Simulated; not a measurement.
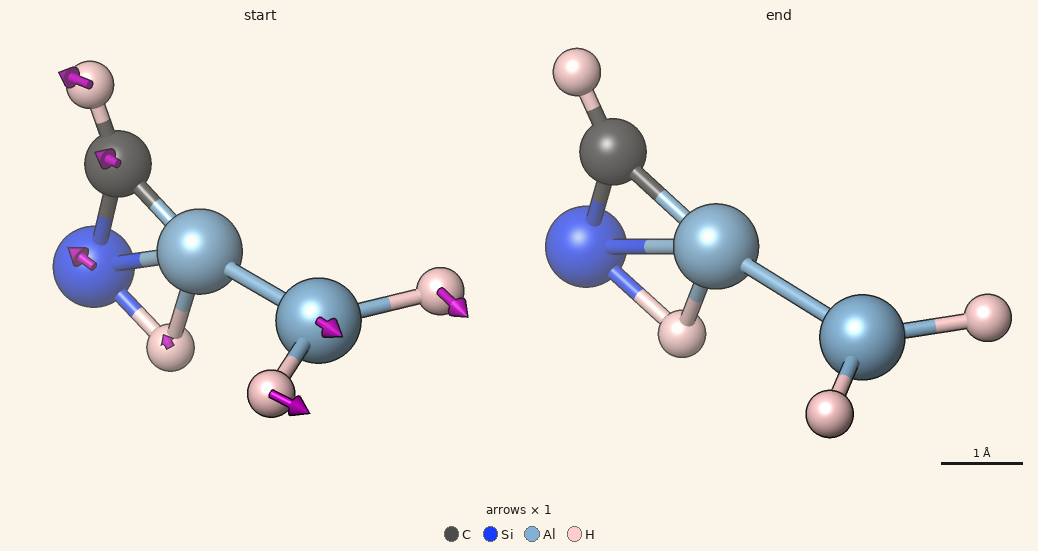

The structure of CH4Al2Si before (left) and after (right) a relaxation, at one scale. The purple arrows give the displacements, at their true length.

Style: ball-and-stick. Shown from a free direction.



All numbers below come from RKS PBE-D4/def2-SVP.

The input:
```yaml
crystal:
  periodic: [false, false, false]
  atoms:
    - {symbol: C, position_ang: [-0.301655, 1.736017, -0.291967]}
    - {symbol: Si, position_ang: [1.105071, 1.871479, 0.940354]}
    - {symbol: Al, position_ang: [-0.035554, 0.239074, -0.034410]}
    - {symbol: Al, position_ang: [-0.323225, -1.801276, -0.255487]}
    - {symbol: H, position_ang: [-0.958344, 2.366939, -0.878319]}
    - {symbol: H, position_ang: [1.336712, 0.468139, 1.166108]}
    - {symbol: H, position_ang: [0.560833, -2.456535, -1.439839]}
    - {symbol: H, position_ang: [-1.383836, -2.423835, 0.793559]}
basis:
  gaussian: {orbitals: def2-SVP}
hamiltonian: {xc: pbe, dispersion: d4}
relax: {f_tol: 0.03, max_steps: 250}
```

Command:
```bash
dft run in.yaml --threads 2 --pin off --events-out ev --progress --plain --max-ram 4352MiB
```

What changed between the two?

After 9 accepted moves (11 points after the start) the energy has fallen by 393.8 kJ/mol. Largest force component: 11 eV/Å at the start, 0.01 eV/Å at the end. The line search rejected the trial steps at points 6, 10 of the run, counted from 0. The forces were under the threshold at step 8 (counted from 0), but the run went on from there. The largest moves after the best rigid fit, 0.60 Å, are those of H7 and H8. Largest moves by element: H 0.60 Å, Si 0.47 Å, Al 0.44 Å, C 0.42 Å. Among the contacts that change: Al3–Al4 2.072 → 2.550 Å, Si2–Al3 2.217 → 2.578 Å, C1–Al3 1.542 → 1.866 Å, Si2–H6 1.440 → 1.733 Å. Among the angles between lasting bonds that change: H7–Al4–H8 132.7° → 119.7°, C1–Al3–Si2 56.5° → 44.1°, Al3–Si2–H6 55.5° → 43.6°.

Timing: the run behind this (8 atoms in its input) took 15 s of wall time on 2 threads of AMD EPYC 7R13. The host was shared, so the time is rough. The program was a development build.
